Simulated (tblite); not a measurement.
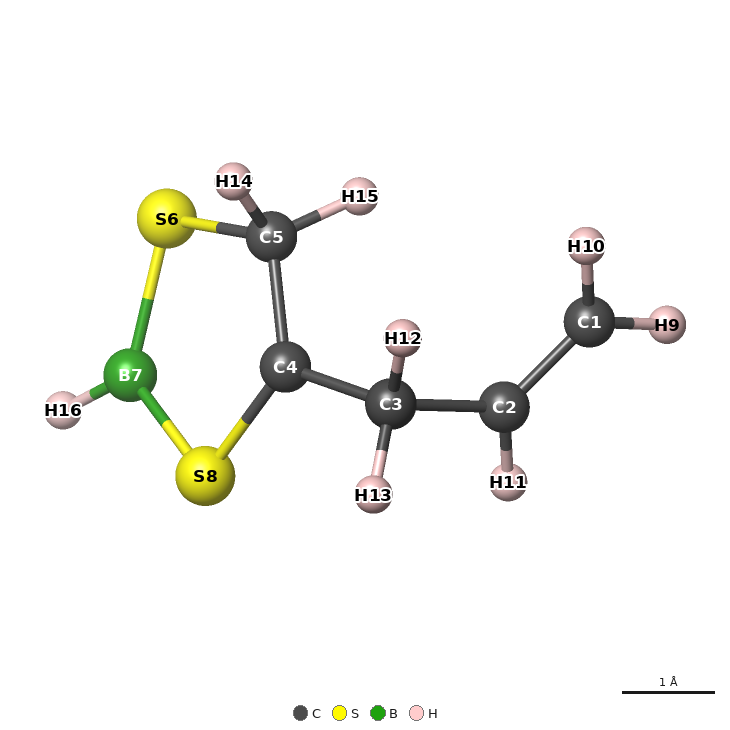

The atoms are numbered. Charge 0, doublet. The computed structure is the end point of a GFN2-xTB optimisation. A GFN2-xTB frequency run at this geometry shows a minimum.

Which atoms are bonded, and how long are the bonds?

```json
{"bond": "C1–C2", "length (Å)": "1.321", "order": "double"}
{"bond": "C1–H9", "length (Å)": "1.077", "order": "single"}
{"bond": "C1–H10", "length (Å)": "1.079", "order": "single"}
{"bond": "C2–C3", "length (Å)": "1.505", "order": "single"}
{"bond": "C2–H11", "length (Å)": "1.082", "order": "single"}
{"bond": "C3–C4", "length (Å)": "1.492", "order": "single"}
{"bond": "C3–H12", "length (Å)": "1.093", "order": "single"}
{"bond": "C3–H13", "length (Å)": "1.091", "order": "single"}
{"bond": "C4–C5", "length (Å)": "1.484", "order": "single"}
{"bond": "C4–S8", "length (Å)": "1.724", "order": "single"}
{"bond": "C5–S6", "length (Å)": "1.834", "order": "single"}
{"bond": "C5–H14", "length (Å)": "1.097", "order": "single"}
{"bond": "C5–H15", "length (Å)": "1.097", "order": "single"}
{"bond": "S6–B7", "length (Å)": "1.770", "order": "single"}
{"bond": "B7–S8", "length (Å)": "1.780", "order": "single"}
{"bond": "B7–H16", "length (Å)": "1.161", "order": "single"}
```

Run time: the GFN2-xTB harmonic vibrations run behind this (16 atoms in its input) needed 0.64 s (wall time) on one thread of Arm Neoverse V1, with a peak memory of 0.18 GiB. The host was shared with other jobs.
